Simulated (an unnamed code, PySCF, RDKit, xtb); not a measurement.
# C3H7BZn: from the formula to a structure, part 2 of 3

Task: start from the formula C3H7BZn, draw up candidate structures, narrow them down in stages, and characterise the one that lies lowest at 298.15 K.

xtb, the unnamed code and PySCF; isolated molecules. Earlier steps stand in the parts before.

## (6) After refinement

```csv
label,spin,r2SCAN-D4/def2-SVP (kcal/mol),"B3LYP/6-31G*, relaxed (kcal/mol)",time,note
c382b,singlet,0.0,0.0,23 s,
c477b,singlet,4.2,0.0,57 s,same minimum as c382b
c152b,singlet,3.2,2.8,29 s,
c591a,singlet,4.7,4.3,1.8 min,
c189a,singlet,5.8,4.8,31 s,
c382a,singlet,6.8,8.8,28 s,fell apart ([CH2][CH][BH][CH3].[Zn] ‡)
```

‡ marks the bonded skeleton alone, with all bonds drawn single: no Lewis structure was assigned that passes a check against the bond lengths.

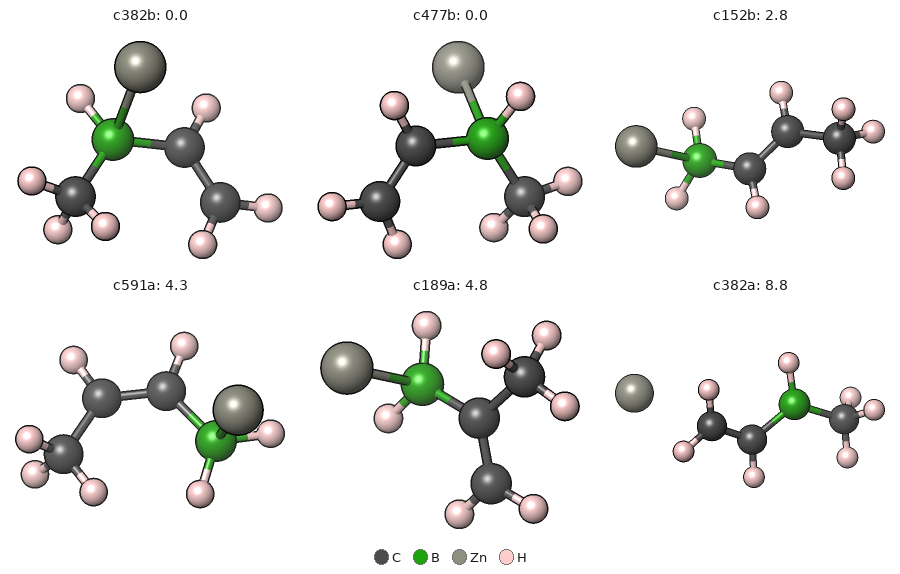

The relaxed structures, with energies at B3LYP/6-31G* in kcal/mol.

## (7) Harmonic analysis of the finalists

The lowest few in one piece go on as finalists (c382a drops out). Harmonic vibrations at B3LYP/6-31G* test each finalist and give the zero-point energy and the thermal terms. The first, c382b:

input.yaml

```yaml
crystal:
  periodic: [false, false, false]
  atoms:
    - {symbol: C, position_ang: [-2.638992, -1.157568, 0.680498]}
    - {symbol: C, position_ang: [-1.529542, -0.962268, 1.419362]}
    - {symbol: C, position_ang: [-0.637531, 1.217893, -0.014461]}
    - {symbol: B, position_ang: [-0.476059, 0.164334, 1.159959]}
    - {symbol: Zn, position_ang: [-0.965545, 1.275495, 3.048611]}
    - {symbol: H, position_ang: [-3.296797, -2.013301, 0.824472]}
    - {symbol: H, position_ang: [-2.925971, -0.470565, -0.113398]}
    - {symbol: H, position_ang: [-1.321947, -1.710801, 2.188987]}
    - {symbol: H, position_ang: [-1.661925, 1.555062, -0.211185]}
    - {symbol: H, position_ang: [-0.301194, 0.699382, -0.929117]}
    - {symbol: H, position_ang: [0.000676, 2.103622, 0.077760]}
    - {symbol: H, position_ang: [0.636984, -0.051870, 1.571141]}
basis:
  gaussian:
    orbitals: 6-31G_st_-spherical.json
hamiltonian:
  xc: {name: B3LYP}
scf:
  lower_state_search: "off"
phonons: {}
```

The basis set 6-31G* is read from a file made from the Basis Set Exchange's data (not shown).

Command:

```bash
$ dft run input.yaml --threads 2 --pin off --max-ram 4350MiB --events-out events.jsonl --progress --plain --runs-dir runs
```

Standard output, cut to the lines that bear on the results:

```text
Warning: RAYON_NUM_THREADS=2 ignored (pool sized by the plan → 2); use --threads N
Functional definition: B3LYP
  name "B3LYP"
[...]
1237 factors; integrals over basis functions are off by at most 3.9e-4 eV
[...]
mean field -52312.82858234 eV, -1922.4609914922 hartree, gradient 4.3e-6 eV, S^2 0.000000; 0 other end points of the search recorded, 0 dependent functions left out
[...]
Atom 11 at     0.636984    -0.051870     1.571141 Å, force     0.000519    -0.000632     0.000038 eV/Å
Dipole moment:    -0.166943     0.055707     0.125961 e Å
Vibrations: 73.34 114.82 158.84 199.71 239.76 297.06 475.27 549.58 716.72 770.79 898.34 937.35 974.25 998.06 1060.13 1070.34 1221.59 1326.90 1374.47 1464.75 1491.92 1515.23 1660.65 2553.53 2998.66 3076.81 3107.82 3111.58 3146.53 3221.18 cm⁻¹, zero-point energy 2.529649 eV
Checks for a lower state left out: stability, starts, cluster_reference, orbital_swaps, neighbouring_geometries, increment
```

Wall time 2.7 min (2 threads of Arm Neoverse V2, shared host).

## (8) Thermal terms of the finalists

At 298.15 K and 1 atm, ideal gas, rigid rotor and harmonic oscillator:

```csv
label,SMILES,spin,point group,lowest mode (cm⁻¹),zero-point (kcal/mol),G − E (kcal/mol)
c382b,[CH2][CH][BH]([CH3])[Zn] ‡,singlet,C1,73,58.3,37.6
c152b,[CH3][CH][CH][BH2][Zn] ‡,singlet,C1,62,57.9,37.2
c591a,[CH3][CH][CH][BH2][Zn] ‡,singlet,C1,55,58.0,37.3
c189a,[CH2][C]([CH3])[BH2][Zn] ‡,singlet,C1,67,57.9,37.3
```

Chiral structures get −RT ln 2 for their mirror image.

‡ marks the bonded skeleton alone, with all bonds drawn single: no Lewis structure was assigned that passes a check against the bond lengths.

## (9) Energies at the top level

Single points at CCSD(T)/def2-SVP + MP2/def2-TZVPP - MP2/def2-SVP on the refined geometries decide the order.

c382b, CCSD(T)/def2-SVP:

input.yaml, as its differences from that of step 7:

```diff
@@ -17,7 +17,5 @@
   gaussian:
-    orbitals: 6-31G_st_-spherical.json
-hamiltonian:
-  xc: {name: B3LYP}
-scf:
-  lower_state_search: "off"
-phonons: {}
+    orbitals: def2-SVP
+correlation:
+  method: ccsd_t
+  frozen_orbitals: {C: 1, Zn: 5, B: 1, H: 0}
```

Command:

```bash
$ dft run input.yaml --threads 2 --pin off --max-ram 4350MiB --events-out events.jsonl --progress --plain --runs-dir runs
```

Standard output, cut to the lines that bear on the results:

```text
Warning: RAYON_NUM_THREADS=2 ignored (pool sized by the plan → 2); use --threads N
Functional definition: HF
  name "HF"
[...]
1240 factors; integrals over basis functions are off by at most 1.3e-3 eV
[...]
mean field -52239.64236304 eV, -1919.7714475404 hartree, gradient 2.0e-6 eV, S^2 0.000000; 1 other end points of the search recorded, 0 dependent functions left out; unrestricted orbitals would lower it
9 core orbitals not correlated: weight in the atoms' cores, before any rotation towards them, 1.000 or more for the frozen orbitals, at most 0.000 for the correlated occupied ones
reference -52239.64236304 eV, -1919.7714475404 hartree; 21, 21 occupied and 92, 92 virtual orbitals, 1240 factors
second order -23.88747968 eV of doubles, -0.00000000 eV of singles
cycle   1  -23.73898644 eV  change    1.5e-1 eV  update   1.3e-1
[...]
cycle  10  -24.65310973 eV  change   -5.4e-6 eV  update   3.0e-5
perturbative correction -0.87757632 eV, -0.0322503348 hartree
Total energy: -52265.17304909 eV, -1920.7096829474 hartree
```

It took 25 s on 2 threads of Arm Neoverse V2, shared host; peak memory 0.82 GiB.

## (10) c382b at MP2/def2-TZVPP

input.yaml, as its differences from that of step 9:

```diff
@@ -17,5 +17,5 @@
   gaussian:
-    orbitals: def2-SVP
+    orbitals: def2-TZVPP
 correlation:
-  method: ccsd_t
+  method: mp2
   frozen_orbitals: {C: 1, Zn: 5, B: 1, H: 0}
```

Command:

```bash
$ dft run input.yaml --threads 2 --pin off --max-ram 4350MiB --events-out events.jsonl --progress --plain --runs-dir runs
```

Standard output, cut to the lines that bear on the results:

```text
Warning: RAYON_NUM_THREADS=2 ignored (pool sized by the plan → 2); use --threads N
[... 2 set-up lines as earlier in the session ...]
[...]
1739 factors; integrals over basis functions are off by at most 9.7e-4 eV
[...]
mean field -52250.49979189 eV, -1920.1704506912 hartree, gradient 3.1e-6 eV, S^2 0.000000; 1 other end points of the search recorded, 0 dependent functions left out; unrestricted orbitals would lower it
9 core orbitals not correlated: weight in the atoms' cores, before any rotation towards them, 1.000 or more for the frozen orbitals, at most 0.000 for the correlated occupied ones
reference -52250.49979189 eV, -1920.1704506912 hartree; 21, 21 occupied and 256, 256 virtual orbitals, 1739 factors
second order -39.58338546 eV of doubles, -0.00000000 eV of singles
Total energy: -52290.08317735 eV, -1921.6251132763 hartree
```

Wall time 10 s (2 threads of Arm Neoverse V2, shared host); peak memory 0.85 GiB.

## (11) c152b at CCSD(T)/def2-SVP

input.yaml

```yaml
crystal:
  periodic: [false, false, false]
  atoms:
    - {symbol: C, position_ang: [0.358904, -2.004709, 0.036990]}
    - {symbol: C, position_ang: [0.490045, -0.712193, 0.784498]}
    - {symbol: C, position_ang: [-0.448095, -0.153701, 1.581024]}
    - {symbol: B, position_ang: [-0.292209, 1.250281, 2.211172]}
    - {symbol: Zn, position_ang: [0.193985, 0.832896, 4.315842]}
    - {symbol: H, position_ang: [1.153789, -2.707929, 0.324618]}
    - {symbol: H, position_ang: [-0.608313, -2.483990, 0.220937]}
    - {symbol: H, position_ang: [0.465387, -1.848096, -1.045717]}
    - {symbol: H, position_ang: [1.434168, -0.180387, 0.647743]}
    - {symbol: H, position_ang: [-1.382829, -0.710235, 1.697814]}
    - {symbol: H, position_ang: [0.717854, 1.868109, 1.996213]}
    - {symbol: H, position_ang: [-1.274199, 1.864938, 2.535723]}
basis:
  gaussian:
    orbitals: def2-SVP
correlation:
  method: ccsd_t
  frozen_orbitals: {C: 1, Zn: 5, B: 1, H: 0}
```

Command:

```bash
$ dft run input.yaml --threads 2 --pin off --max-ram 4350MiB --events-out events.jsonl --progress --plain --runs-dir runs
```

Standard output, cut to the lines that bear on the results:

```text
Warning: RAYON_NUM_THREADS=2 ignored (pool sized by the plan → 2); use --threads N
[... 2 set-up lines as earlier in the session ...]
[...]
1240 factors; integrals over basis functions are off by at most 1.4e-3 eV
[...]
mean field -52239.50373824 eV, -1919.7663531729 hartree, gradient 1.6e-6 eV, S^2 0.000000; 0 other end points of the search recorded, 0 dependent functions left out; unrestricted orbitals would lower it
[...]
9 core orbitals not correlated: weight in the atoms' cores, before any rotation towards them, 1.000 or more for the frozen orbitals, at most 0.000 for the correlated occupied ones
reference -52239.50373824 eV, -1919.7663531729 hartree; 21, 21 occupied and 92, 92 virtual orbitals, 1240 factors
second order -23.84309552 eV of doubles, -0.00000000 eV of singles
cycle   1  -23.69504957 eV  change    1.5e-1 eV  update   1.3e-1
[...]
cycle  10  -24.61564011 eV  change   -1.0e-5 eV  update   3.0e-5
perturbative correction -0.87897367 eV, -0.0323016865 hartree
Total energy: -52264.99835202 eV, -1920.7032629485 hartree
```

Run time: 25 s. Hardware: 2 threads of Arm Neoverse V2, shared host; peak memory 0.82 GiB.

For c382b, c152b, c591a, c189a the log finds that unrestricted Hartree-Fock orbitals lie lower, a sign to watch the closed-shell reference there.

## (12) The ranking

Energies in kcal/mol from c382b; G adds the thermal terms to the CCSD(T)/def2-SVP + MP2/def2-TZVPP - MP2/def2-SVP energy. The columns left of the relaxed level are at the tight-binding geometries.

```csv
label,SMILES,spin,GFN2-xTB,HF/STO-3G,r2SCAN-D4/def2-SVP,B3LYP/6-31G*,HF/def2-SVP,MP2/def2-SVP,CCSD(T)/def2-SVP + MP2/def2-TZVPP - MP2/def2-SVP,G,share at equilibrium,T1
c382b,[CH2][CH][BH]([CH3])[Zn] ‡,singlet,0.0,0.0,0.0,0.0,0.0,0.0,0.0,0.0,99.8 %,0.012
c152b,[CH3][CH][CH][BH2][Zn] ‡,singlet,-8.5,-3.0,3.2,2.8,3.2,4.2,4.4,4.0,0.1 %,0.012
c189a,[CH2][C]([CH3])[BH2][Zn] ‡,singlet,-8.0,-1.9,5.8,4.8,6.5,4.9,5.3,4.9,< 0.1 %,0.012
c591a,[CH3][CH][CH][BH2][Zn] ‡,singlet,-8.5,-0.3,4.7,4.3,5.2,5.4,5.5,5.1,< 0.1 %,0.012
```

‡ marks the bonded skeleton alone, with all bonds drawn single: no Lewis structure was assigned that passes a check against the bond lengths.

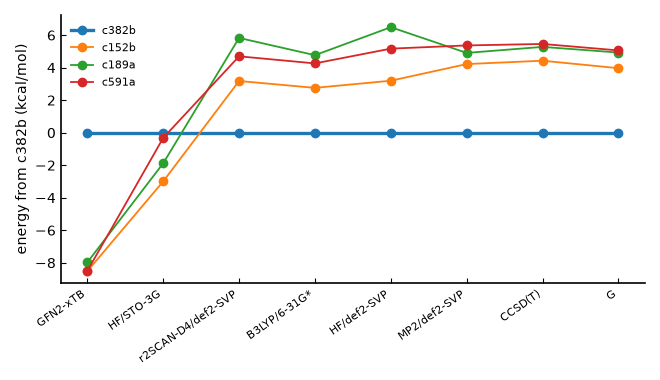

The finalists at each level, measured from c382b.

Lowest found: c382b, `[CH2][CH][BH]([CH3])[Zn]` ‡, a singlet of point group C1. Bond lengths: C1–C2 1.347 Å, C2–B4 1.564 Å, C3–B4 1.586 Å, B4–Zn5 2.245 Å, C1–H6 1.089 Å, C1–H7 1.088 Å, C2–H8 1.093 Å, C3–H9 1.096 Å, C3–H10 1.104 Å, C3–H11 1.096 Å, B4–H12 1.206 Å. Some angles: C1–C2–B4 124.6°, C2–B4–C3 122.2°, C2–B4–Zn5 94.0°, C3–B4–Zn5 105.8°, C1–C2–H8 116.3°, B4–C2–H8 118.8°, C2–C1–H6 122.6°, C2–C1–H7 121.7°, C2–B4–H12 115.8°, C3–B4–H12 117.7°.

```xyz
12

C    -2.6390   -1.1576    0.6805
C    -1.5295   -0.9623    1.4194
C    -0.6375    1.2179   -0.0145
B    -0.4761    0.1643    1.1600
Zn   -0.9655    1.2755    3.0486
H    -3.2968   -2.0133    0.8245
H    -2.9260   -0.4706   -0.1134
H    -1.3219   -1.7108    2.1890
H    -1.6619    1.5551   -0.2112
H    -0.3012    0.6994   -0.9291
H     0.0007    2.1036    0.0778
H     0.6370   -0.0519    1.5711
```

‡ marks the bonded skeleton alone, with all bonds drawn single: no Lewis structure was assigned that passes a check against the bond lengths.

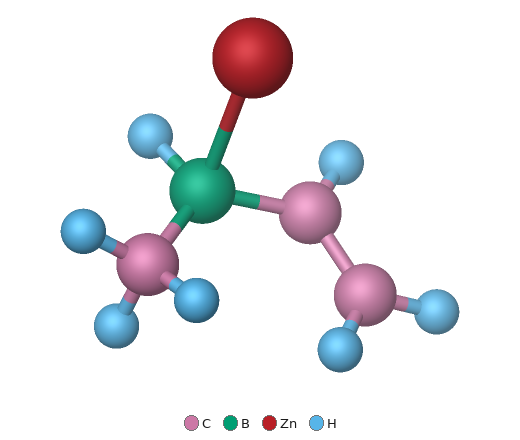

The lowest structure found, seen from a chosen angle (carbon pink, boron teal, zinc red, hydrogen blue).

## (13) Density, orbitals and dipole (PBE0/def2-SVPD)

input.yaml

```yaml
crystal:
  periodic: [false, false, false]
  atoms:
    - {symbol: C, position_ang: [-2.638992, -1.157568, 0.680498]}
    - {symbol: C, position_ang: [-1.529542, -0.962268, 1.419362]}
    - {symbol: C, position_ang: [-0.637531, 1.217893, -0.014461]}
    - {symbol: B, position_ang: [-0.476059, 0.164334, 1.159959]}
    - {symbol: Zn, position_ang: [-0.965545, 1.275495, 3.048611]}
    - {symbol: H, position_ang: [-3.296797, -2.013301, 0.824472]}
    - {symbol: H, position_ang: [-2.925971, -0.470565, -0.113398]}
    - {symbol: H, position_ang: [-1.321947, -1.710801, 2.188987]}
    - {symbol: H, position_ang: [-1.661925, 1.555062, -0.211185]}
    - {symbol: H, position_ang: [-0.301194, 0.699382, -0.929117]}
    - {symbol: H, position_ang: [0.000676, 2.103622, 0.077760]}
    - {symbol: H, position_ang: [0.636984, -0.051870, 1.571141]}
basis:
  gaussian: {orbitals: def2-SVPD}
hamiltonian: {xc: {name: PBE0}}
output: {forces: true, orbitals: {seedname: orbitals}}
```

Command:

```bash
$ dft run input.yaml --threads 2 --pin off --max-ram 4350MiB --events-out events.jsonl --progress --plain --runs-dir runs
```

Standard output, cut to the lines that bear on the results:

```text
Warning: RAYON_NUM_THREADS=2 ignored (pool sized by the plan → 2); use --threads N
Functional definition: PBE0
  name "PBE0"
[...]
1674 factors; integrals over basis functions are off by at most 9.4e-4 eV
[...]
mean field -52299.28131165 eV, -1921.9631384771 hartree, gradient 3.2e-5 eV, S^2 0.000000; 0 other end points of the search recorded, 0 dependent functions left out
[...]
Atom 7 at    -1.321947    -1.710801     2.188987 Å, force     0.041437    -0.105923     0.098082 eV/Å
Atom 8 at    -1.661925     1.555062    -0.211185 Å, force    -0.131252     0.027849    -0.005531 eV/Å
Atom 9 at    -0.301194     0.699382    -0.929117 Å, force     0.036424    -0.065212    -0.079939 eV/Å
Atom 10 at     0.000676     2.103622     0.077760 Å, force     0.085856     0.080080     0.034520 eV/Å
Atom 11 at     0.636984    -0.051870     1.571141 Å, force     0.298520     0.014644     0.205232 eV/Å
Dipole moment:    -0.156989     0.121792     0.221381 e Å
```

It took 5.7 s on 2 threads of Arm Neoverse V2, shared host; peak memory 0.51 GiB.

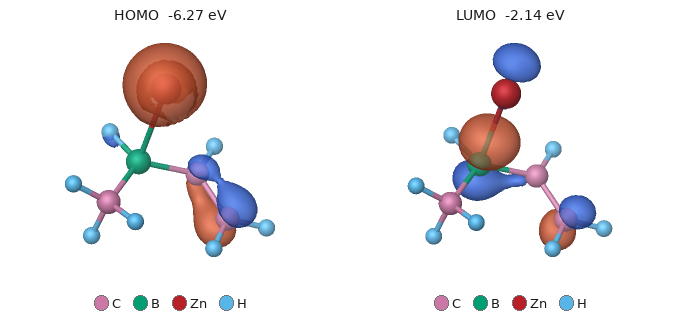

Frontier orbitals of this run, surfaces at ±0.2 Å^-3/2.

## (14) Frequencies after a tight-binding relaxation (GFN2-xTB)

start.xyz

```xyz
12
c382b
C     -2.638992    -1.157568     0.680498
C     -1.529542    -0.962268     1.419362
C     -0.637531     1.217893    -0.014461
B     -0.476059     0.164334     1.159959
Zn    -0.965545     1.275495     3.048611
H     -3.296797    -2.013301     0.824472
H     -2.925971    -0.470565    -0.113398
H     -1.321947    -1.710801     2.188987
H     -1.661925     1.555062    -0.211185
H     -0.301194     0.699382    -0.929117
H      0.000676     2.103622     0.077760
H      0.636984    -0.051870     1.571141
```

Command:

```bash
$ xtb start.xyz --gfn 2 --ohess tight
```

Standard output, cut to the lines that bear on the results:

```text
[...]
         ::                     SUMMARY                     ::
         :::::::::::::::::::::::::::::::::::::::::::::::::::::
         :: total energy             -11.729609681422 Eh    ::
         :: gradient norm              0.000253325539 Eh/a0 ::
         :: HOMO-LUMO gap              3.287167546561 eV    ::
         ::.................................................::
         :: SCC energy               -11.916362719136 Eh    ::
         :: -> isotropic ES            0.036154718645 Eh    ::
         :: -> anisotropic ES          0.005006433966 Eh    ::
         :: -> anisotropic XC          0.008329743689 Eh    ::
         :: -> dispersion             -0.007359566064 Eh    ::
         :: repulsion energy           0.186753037714 Eh    ::
         :: add. restraining           0.000000000000 Eh    ::
         :: total charge              -0.000000000000 e     ::
         :::::::::::::::::::::::::::::::::::::::::::::::::::::
[...]
          | TOTAL ENERGY              -11.729609681419 Eh   |
          | TOTAL ENTHALPY            -11.630621088869 Eh   |
          | TOTAL FREE ENERGY         -11.671155851904 Eh   |
          | GRADIENT NORM               0.000253352167 Eh/α |
[...]
```

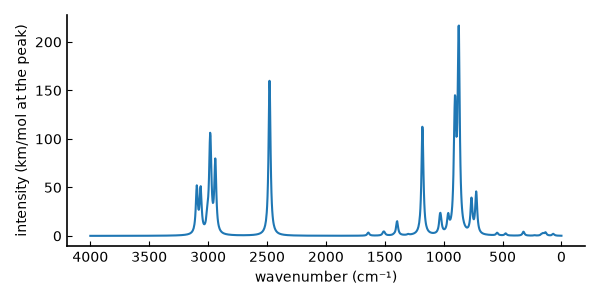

Harmonic infrared spectrum, unscaled, lines broadened by 10 cm⁻¹.

(Continued in part 3 of 3.)
